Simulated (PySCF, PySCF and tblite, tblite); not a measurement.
# C7H9FO: conformers and averaged spectra

Aim: find the conformers of C7H9FO (`C[C@@H]1CC=C(F)C(=O)C1`), weigh them, and average their properties.

Programs: PySCF 2.14.0 with density-fitted response routines of our own, and tblite 0.8.0. All values are computed, except where a source is named. Atoms count from 0 throughout.

## 1. The molecule as given

18 atoms, charge 0, multiplicity 1; geometry from: MMFF94s geometry.

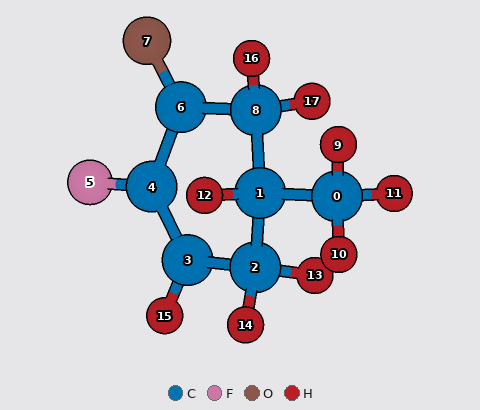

The starting geometry (carbon blue, fluorine pink, oxygen brown, hydrogen red), atoms numbered.

## 2. GFN2-xTB relaxation, conformer 1

The job: settings as JSON, then the geometry in Å.

```
{"job": {"xc": "GFN2-xTB", "basis": "xTB", "kind": "relax"}, "charge": 0, "multiplicity": 1}
C     -2.180000    -0.133400    -0.189100
C     -0.747700     0.032000     0.266900
C     -0.053100     1.196600    -0.444200
C      1.406800     1.269700    -0.173000
C      2.108300     0.217000     0.294500
F      3.422000     0.320500     0.542400
C      1.492100    -1.113200     0.484800
O      2.155700    -2.059800     0.914900
C      0.045600    -1.277800     0.080800
H     -2.691000    -0.937900     0.364800
H     -2.757400     0.789500    -0.018600
H     -2.243600    -0.369400    -1.254900
H     -0.763300     0.257800     1.362000
H     -0.204000     1.128300    -1.534900
H     -0.530000     2.147200    -0.119200
H      1.917700     2.205800    -0.320300
H     -0.402600    -2.062000     0.698600
H      0.015600    -1.604500    -0.967100
```

Run with:

```sh
> OMP_NUM_THREADS=1 python ens_run.py task.json out
```

This one command runs the whole study; its stages follow in the order run.

Log:

```text
step      E/eV     max force
  0    -771.54603    2.072
  1    -771.58276    2.094
  2    -771.61614    0.361
  3    -771.62124    0.334
  4    -771.62730    0.172
  5    -771.62941    0.118
  6    -771.63080    0.119
  7    -771.63297    0.122
  8    -771.63450    0.114
  9    -771.63575    0.079
 10    -771.63667    0.086
 11    -771.63760    0.094
 12    -771.63859    0.083
 13    -771.63949    0.066
 14    -771.64008    0.064
 15    -771.64043    0.060
 16    -771.64075    0.052
 17    -771.64109    0.046
 18    -771.64143    0.047
 19    -771.64170    0.043
 20    -771.64193    0.033
 21    -771.64193    0.033
 22    -771.64204    0.027
 23    -771.64225    0.045
 24    -771.64232    0.038
 25    -771.64242    0.044
 26    -771.64261    0.043
 27    -771.64272    0.038
 28    -771.64294    0.041
 29    -771.64314    0.053
 30    -771.64334    0.037
 31    -771.64357    0.035
 32    -771.64384    0.039
 33    -771.64412    0.049
 34    -771.64435    0.038
 35    -771.64452    0.037
 36    -771.64468    0.031
 37    -771.64483    0.032
 38    -771.64495    0.029
 39    -771.64506    0.024
 40    -771.64518    0.035
 41    -771.64532    0.048
 42    -771.64545    0.038
 43    -771.64553    0.019
 44    -771.64558    0.017
 45    -771.64562    0.023
 46    -771.64564    0.020
 47    -771.64566    0.011
 48    -771.64568    0.009
 49    -771.64569    0.011
 50    -771.64570    0.013
 51    -771.64571    0.008
 52    -771.64572    0.007
 53    -771.64572    0.006
 54    -771.64573    0.006
 55    -771.64573    0.005
 56    -771.64573    0.004
```

Gain 0.100 eV; displacement 0.07 Å root mean square.

GFN2-xTB relaxation, conformer 2:

The job: settings as JSON, then the geometry in Å.

```
{"job": {"xc": "GFN2-xTB", "basis": "xTB", "kind": "relax"}, "charge": 0, "multiplicity": 1}
C     -1.713600    -0.013800     0.673600
C     -0.843500    -0.208900    -0.573000
C      0.155200    -1.382800    -0.364900
C      1.339400    -1.004400     0.450300
C      1.730400     0.248100     0.664500
F      2.798800     0.537300     1.416300
C      1.033600     1.401000     0.022600
O      1.405600     2.558200     0.232400
C     -0.094400     1.076000    -0.930000
H     -1.143000     0.247200     1.567900
H     -2.450100     0.790200     0.501000
H     -2.289900    -0.926100     0.899300
H     -1.514700    -0.470000    -1.382800
H     -0.366300    -2.226700     0.096300
H      0.499200    -1.718900    -1.343500
H      1.908500    -1.813800     0.927700
H      0.335800     0.995900    -1.931000
H     -0.799900     1.917700    -0.938300
```

Log:

```text
step      E/eV     max force
  0    -771.53817    1.973
  1    -771.57489    2.153
  2    -771.60559    0.344
  3    -771.61070    0.202
  4    -771.61664    0.162
  5    -771.61873    0.117
  6    -771.62021    0.098
  7    -771.62117    0.100
  8    -771.62212    0.085
  9    -771.62292    0.073
 10    -771.62354    0.078
 11    -771.62414    0.094
 12    -771.62498    0.097
 13    -771.62602    0.101
 14    -771.62696    0.069
 15    -771.62768    0.065
 16    -771.62840    0.066
 17    -771.62939    0.094
 18    -771.63069    0.107
 19    -771.63202    0.092
 20    -771.63313    0.073
 21    -771.63405    0.076
 22    -771.63491    0.075
 23    -771.63567    0.071
 24    -771.63624    0.062
 25    -771.63669    0.061
 26    -771.63710    0.059
 27    -771.63743    0.044
 28    -771.63766    0.044
 29    -771.63782    0.042
 30    -771.63799    0.039
 31    -771.63799    0.039
 32    -771.63807    0.033
 33    -771.63820    0.034
 34    -771.63826    0.032
 35    -771.63835    0.034
 36    -771.63852    0.029
 37    -771.63857    0.030
 38    -771.63869    0.026
 39    -771.63876    0.026
 40    -771.63881    0.016
 41    -771.63886    0.020
 42    -771.63892    0.023
 43    -771.63895    0.016
 44    -771.63897    0.009
 45    -771.63898    0.009
 46    -771.63899    0.013
 47    -771.63901    0.012
 48    -771.63901    0.007
 49    -771.63902    0.007
 50    -771.63902    0.007
 51    -771.63903    0.008
 52    -771.63904    0.005
 53    -771.63904    0.004
 54    -771.63905    0.006
 55    -771.63905    0.007
 56    -771.63906    0.006
 57    -771.63907    0.007
 58    -771.63907    0.008
 59    -771.63909    0.010
 60    -771.63910    0.011
 61    -771.63911    0.007
 62    -771.63912    0.006
 63    -771.63912    0.005
 64    -771.63912    0.004
 65    -771.63913    0.004
```

Relaxing gained 0.101 eV and moved the atoms by 0.10 Å on average (rms).

## 3. Shieldings, conformer 1: PBE0/pcSseg-1

The job: settings as JSON, then the geometry in Å.

```
{"job": {"xc": "PBE0", "basis": "pcSseg-1", "kind": "nmr", "pop": true}, "charge": 0, "multiplicity": 1}
C     -2.189141    -0.127798    -0.144857
C     -0.736011     0.037552     0.287818
C     -0.063795     1.186838    -0.466436
C      1.391887     1.257652    -0.160310
C      2.070524     0.205861     0.296078
F      3.383354     0.327814     0.581078
C      1.491582    -1.137742     0.511558
O      2.113549    -2.060580     0.977781
C      0.054374    -1.248572     0.049654
H     -2.667179    -0.923461     0.420757
H     -2.743593     0.792386     0.023461
H     -2.247162    -0.376159    -1.202504
H     -0.710292     0.266565     1.359145
H     -0.190567     1.040420    -1.545401
H     -0.538100     2.137631    -0.214597
H      1.904178     2.196352    -0.317071
H     -0.408259    -2.097998     0.554575
H      0.075892    -1.470445    -1.022385
```

Log:

```text
coarse grid: 15360 points
cycle   1  E = -446.4323917612  dE =  1.438e+00  |g| = 9.017e-01  |ddm| = 3.900e+00
cycle   2  E = -445.9477452710  dE =  4.846e-01  |g| = 1.829e+00  |ddm| = 2.947e+00
cycle   3  E = -446.5844148269  dE = -6.367e-01  |g| = 2.098e-01  |ddm| = 2.313e+00
cycle   4  E = -446.5930534677  dE = -8.639e-03  |g| = 8.757e-02  |ddm| = 2.495e-01
cycle   5  E = -446.5945349249  dE = -1.481e-03  |g| = 3.105e-02  |ddm| = 1.029e-01
cycle   6  E = -446.5947709364  dE = -2.360e-04  |g| = 8.148e-03  |ddm| = 3.382e-02
cycle   7  E = -446.5947850120  dE = -1.408e-05  |g| = 2.719e-03  |ddm| = 8.267e-03
cycle   8  E = -446.5947864323  dE = -1.420e-06  |g| = 6.684e-04  |ddm| = 2.912e-03
final grid: 149616 points
cycle   9  E = -446.6674555494  dE = -3.882e-05  |g| = 1.373e-02  |ddm| = 3.950e-02
cycle  10  E = -446.6673524128  dE =  1.031e-04  |g| = 2.682e-02  |ddm| = 3.368e-02
cycle  11  E = -446.6674934424  dE = -1.410e-04  |g| = 2.833e-03  |ddm| = 2.474e-02
cycle  12  E = -446.6674951315  dE = -1.689e-06  |g| = 3.579e-04  |ddm| = 2.597e-03
cycle  13  E = -446.6674951518  dE = -2.027e-08  |g| = 1.650e-04  |ddm| = 5.322e-04
cycle  14  E = -446.6674951560  dE = -4.252e-09  |g| = 3.849e-05  |ddm| = 1.503e-04
cycle  15  E = -446.6674951563  dE = -2.390e-10  |g| = 1.692e-05  |ddm| = 4.823e-05
converged SCF energy = -446.6674951563

GIAO shielding tensors (ppm)
atom      isotropic    diamagn.    paramagn.     s11        s22        s33       span
  0 C      162.811     245.807     -82.996    147.082    153.557    187.794     40.712
  1 C      151.261     247.423     -96.162    140.768    150.848    162.166     21.399
  2 C      150.533     250.410     -99.878    136.496    149.863    165.239     28.743
  3 C       53.849     259.274    -205.424    -46.871     56.012    152.408    199.279
  4 C       22.134     253.350    -231.216    -71.095     57.110     80.387    151.481
  5 F      300.824     472.059    -171.235    204.768    302.052    395.650    190.882
  6 C       -7.884     248.652    -256.535   -101.842    -18.879     97.070    198.913
  7 O     -325.326     392.993    -718.319   -967.281   -389.836    381.139   1348.420
  8 C      135.465     253.996    -118.531    117.795    130.350    158.251     40.456
  9 H       30.516      29.345       1.171     25.996     28.066     37.485     11.488
 10 H       30.493      29.294       1.200     26.035     28.126     37.319     11.284
 11 H       30.797      29.981       0.816     27.405     28.903     36.084      8.679
 12 H       29.763      32.822      -3.059     26.807     28.291     34.192      7.384
 13 H       29.536      31.499      -1.963     25.875     28.854     33.879      8.004
 14 H       29.435      31.341      -1.906     24.750     28.284     35.270     10.520
 15 H       25.015      29.236      -4.221     22.706     24.131     28.208      5.501
 16 H       29.325      32.081      -2.757     25.188     28.835     33.952      8.763
 17 H       29.680      31.915      -2.235     27.695     28.305     33.041      5.346
```

Wall time 97 s (1 thread of Intel Xeon at 2.50GHz, shared host); peak memory 1 GiB.

This run: HOMO -7.47 eV, LUMO -1.69 eV; dipole 4.78 D.

## 4. Shieldings, conformer 2: PBE0/pcSseg-1

The job: settings as JSON, then the geometry in Å.

```
{"job": {"xc": "PBE0", "basis": "pcSseg-1", "kind": "nmr", "pop": false}, "charge": 0, "multiplicity": 1}
C     -1.653550     0.004887     0.713828
C     -0.851214    -0.218890    -0.566031
C      0.135816    -1.379800    -0.405879
C      1.295644    -1.007908     0.451361
C      1.653440     0.259072     0.653567
F      2.700784     0.539668     1.456927
C      0.976210     1.427333     0.051409
O      1.268483     2.569016     0.309820
C     -0.086632     1.046349    -0.957327
H     -0.995438     0.234936     1.548030
H     -2.344851     0.834232     0.586247
H     -2.229161    -0.883705     0.962743
H     -1.551793    -0.464229    -1.371647
H     -0.368020    -2.249366     0.021290
H      0.515560    -1.680842    -1.388903
H      1.860348    -1.802893     0.917578
H      0.428345     0.885326    -1.909844
H     -0.762731     1.893131    -1.084827
```

Log:

```text
coarse grid: 15360 points
cycle   1  E = -446.4314336279  dE =  1.441e+00  |g| = 9.010e-01  |ddm| = 3.873e+00
cycle   2  E = -445.9521290695  dE =  4.793e-01  |g| = 1.820e+00  |ddm| = 2.901e+00
cycle   3  E = -446.5829269584  dE = -6.308e-01  |g| = 2.148e-01  |ddm| = 2.278e+00
cycle   4  E = -446.5919878681  dE = -9.061e-03  |g| = 8.803e-02  |ddm| = 2.508e-01
cycle   5  E = -446.5934920894  dE = -1.504e-03  |g| = 2.997e-02  |ddm| = 9.742e-02
cycle   6  E = -446.5937075537  dE = -2.155e-04  |g| = 8.618e-03  |ddm| = 3.329e-02
cycle   7  E = -446.5937238899  dE = -1.634e-05  |g| = 2.481e-03  |ddm| = 8.691e-03
cycle   8  E = -446.5937250285  dE = -1.139e-06  |g| = 7.175e-04  |ddm| = 2.613e-03
final grid: 149616 points
cycle   9  E = -446.6656783319  dE = -4.173e-05  |g| = 1.344e-02  |ddm| = 4.501e-02
cycle  10  E = -446.6655771520  dE =  1.012e-04  |g| = 2.645e-02  |ddm| = 3.264e-02
cycle  11  E = -446.6657148249  dE = -1.377e-04  |g| = 2.708e-03  |ddm| = 2.376e-02
cycle  12  E = -446.6657163564  dE = -1.531e-06  |g| = 3.705e-04  |ddm| = 2.565e-03
cycle  13  E = -446.6657163784  dE = -2.198e-08  |g| = 1.615e-04  |ddm| = 5.269e-04
cycle  14  E = -446.6657163823  dE = -3.926e-09  |g| = 4.055e-05  |ddm| = 1.510e-04
cycle  15  E = -446.6657163825  dE = -2.560e-10  |g| = 1.410e-05  |ddm| = 4.543e-05
converged SCF energy = -446.6657163825

GIAO shielding tensors (ppm)
atom      isotropic    diamagn.    paramagn.     s11        s22        s33       span
  0 C      167.902     247.901     -79.998    144.294    169.544    189.869     45.574
  1 C      153.451     247.375     -93.924    144.350    154.705    161.296     16.946
  2 C      152.083     249.228     -97.146    140.693    150.649    164.906     24.214
  3 C       56.804     259.739    -202.936    -46.528     64.487    152.452    198.980
  4 C       23.067     251.930    -228.864    -71.496     59.745     80.951    152.447
  5 F      300.005     472.224    -172.219    208.089    303.813    388.113    180.024
  6 C       -7.490     249.021    -256.512   -101.964    -21.419    100.912    202.876
  7 O     -337.867     394.248    -732.115   -997.359   -399.840    383.597   1380.956
  8 C      137.288     252.063    -114.775    123.692    135.221    152.950     29.258
  9 H       30.156      30.470      -0.315     25.609     30.847     34.011      8.402
 10 H       30.739      30.118       0.621     26.243     28.407     37.567     11.324
 11 H       30.800      29.992       0.808     26.278     28.209     37.915     11.638
 12 H       29.487      31.799      -2.311     26.065     26.843     35.554      9.489
 13 H       29.525      31.004      -1.479     25.602     27.751     35.223      9.621
 14 H       28.791      30.234      -1.443     24.814     26.751     34.808      9.994
 15 H       25.250      29.601      -4.351     22.816     24.759     28.174      5.359
 16 H       29.103      30.668      -1.565     26.211     27.171     33.928      7.717
 17 H       29.321      31.390      -2.070     25.692     28.228     34.042      8.351
```

Run time: 95 s. Hardware: 1 thread of Intel Xeon at 2.50GHz, shared host; peak memory 0.93 GiB.

Key values: HOMO -7.48 eV, LUMO -1.71 eV; dipole 4.73 D.

## 5. Couplings, conformer 1: B3LYP/pcJ-1+6-31G*

The job: settings as JSON, then the geometry in Å.

```
{"job": {"xc": "B3LYP", "basis": {"default": "6-31G*", "H": "pcJ-1", "F": "pcJ-1"}, "nuclei": ["H", "F", "P", "Si", "B"], "kind": "j"}, "charge": 0, "multiplicity": 1}
C     -2.189141    -0.127798    -0.144857
C     -0.736011     0.037552     0.287818
C     -0.063795     1.186838    -0.466436
C      1.391887     1.257652    -0.160310
C      2.070524     0.205861     0.296078
F      3.383354     0.327814     0.581078
C      1.491582    -1.137742     0.511558
O      2.113549    -2.060580     0.977781
C      0.054374    -1.248572     0.049654
H     -2.667179    -0.923461     0.420757
H     -2.743593     0.792386     0.023461
H     -2.247162    -0.376159    -1.202504
H     -0.710292     0.266565     1.359145
H     -0.190567     1.040420    -1.545401
H     -0.538100     2.137631    -0.214597
H      1.904178     2.196352    -0.317071
H     -0.408259    -2.097998     0.554575
H      0.075892    -1.470445    -1.022385
```

Log:

```text
coarse grid: 15360 points
cycle   1  E = -447.0849010900  dE =  1.383e+00  |g| = 9.734e-01  |ddm| = 3.879e+00
cycle   2  E = -446.4365012916  dE =  6.484e-01  |g| = 2.041e+00  |ddm| = 3.001e+00
cycle   3  E = -447.2610971602  dE = -8.246e-01  |g| = 2.692e-01  |ddm| = 2.384e+00
cycle   4  E = -447.2762230502  dE = -1.513e-02  |g| = 1.085e-01  |ddm| = 3.459e-01
cycle   5  E = -447.2784973353  dE = -2.274e-03  |g| = 4.435e-02  |ddm| = 1.316e-01
cycle   6  E = -447.2790002629  dE = -5.029e-04  |g| = 1.056e-02  |ddm| = 5.038e-02
cycle   7  E = -447.2790249961  dE = -2.473e-05  |g| = 3.534e-03  |ddm| = 1.104e-02
cycle   8  E = -447.2790275032  dE = -2.507e-06  |g| = 8.421e-04  |ddm| = 3.365e-03
final grid: 149616 points
cycle   9  E = -447.2249913632  dE = -7.799e-05  |g| = 9.406e-03  |ddm| = 3.122e-02
cycle  10  E = -447.2249575660  dE =  3.380e-05  |g| = 1.607e-02  |ddm| = 2.006e-02
cycle  11  E = -447.2250089337  dE = -5.137e-05  |g| = 3.053e-03  |ddm| = 1.477e-02
cycle  12  E = -447.2250108549  dE = -1.921e-06  |g| = 5.082e-04  |ddm| = 2.970e-03
cycle  13  E = -447.2250108931  dE = -3.819e-08  |g| = 2.088e-04  |ddm| = 5.261e-04
cycle  14  E = -447.2250109003  dE = -7.204e-09  |g| = 5.425e-05  |ddm| = 1.911e-04
cycle  15  E = -447.2250109009  dE = -5.906e-10  |g| = 2.191e-05  |ddm| = 6.664e-05
converged SCF energy = -447.2250109009

Indirect spin-spin couplings (Hz)
  i      j    bonds     total        FC       PSO       DSO        SD
  5 F    9 H    6     -0.160     0.106     0.576    -0.859     0.018
  5 F   10 H    6     -0.336    -0.055     0.578    -0.838    -0.020
  5 F   11 H    6     -0.343     0.028     0.468    -0.828    -0.011
  5 F   13 H    4      8.542     8.500     0.871    -1.082     0.253
  5 F   14 H    4      3.477     3.947     0.803    -1.162    -0.111
  5 F   15 H    3     12.339    17.281    -3.946    -0.003    -0.993
  5 F   16 H    4      5.210     5.540     0.843    -1.363     0.190
  5 F   17 H    4     -0.718    -0.256     0.544    -0.981    -0.024
  9 H   10 H    2    -14.305   -13.815     2.089    -2.580         -
  9 H   11 H    2    -13.804   -13.339     2.032    -2.497         -
  9 H   12 H    3      3.683     3.688     0.133    -0.137         -
  9 H   13 H    4     -0.299     0.133     1.033    -1.464         -
  9 H   14 H    4     -0.666    -0.239     0.992    -1.419         -
  9 H   15 H    5      0.198     0.562     0.899    -1.263         -
  9 H   16 H    4      0.281    -0.175    -1.062     1.519         -
  9 H   17 H    4     -0.357    -0.241     0.323    -0.440         -
 10 H   11 H    2    -13.562   -13.096     2.038    -2.503         -
 10 H   12 H    3      3.464     3.494     0.177    -0.207         -
 10 H   13 H    4     -0.241    -0.207     0.135    -0.169         -
 10 H   14 H    4      0.228    -0.170    -0.938     1.336         -
 10 H   15 H    5     -0.249    -0.041     0.562    -0.770         -
 10 H   16 H    4     -0.408     0.016     0.985    -1.410         -
 10 H   17 H    4     -0.521    -0.106     0.996    -1.412         -
 11 H   12 H    3     12.593    13.452     1.800    -2.659         -
 11 H   13 H    4      0.247    -0.252    -1.127     1.626         -
 11 H   14 H    4     -0.435    -0.266     0.421    -0.590         -
 11 H   15 H    5     -0.200     0.072     0.695    -0.967         -
 11 H   16 H    4     -0.292    -0.222     0.182    -0.252         -
 11 H   17 H    4      0.228    -0.248    -1.074     1.550         -
 12 H   13 H    3     10.461    11.264     1.745    -2.548         -
 12 H   14 H    3      4.204     4.090    -0.044     0.158         -
 12 H   15 H    4     -0.883    -0.536     0.676    -1.024         -
 12 H   16 H    3      3.349     3.296     0.097    -0.045         -
 12 H   17 H    3     13.664    14.453     1.734    -2.523         -
 13 H   14 H    2    -19.318   -19.141     1.650    -1.827         -
 13 H   15 H    3      3.121     3.396     0.682    -0.957         -
 13 H   16 H    4     -0.824    -0.414     0.988    -1.398         -
 13 H   17 H    4      0.739     0.217    -1.156     1.678         -
 14 H   15 H    3      8.219     8.127     0.045     0.047         -
 14 H   16 H    4      1.264     1.756     1.251    -1.743         -
 14 H   17 H    4     -0.811    -0.377     1.067    -1.502         -
 15 H   16 H    5     -0.804    -0.226     1.180    -1.759         -
 15 H   17 H    5     -0.410     0.017     0.788    -1.215         -
 16 H   17 H    2    -16.843   -16.728     1.548    -1.663         -
```

Wall time 2.7 min (1 thread of Intel Xeon at 2.50GHz, shared host); peak memory 1.1 GiB.

This run: HOMO -6.91 eV, LUMO -1.61 eV; dipole 4.58 D.

[end of part 1 of 3]
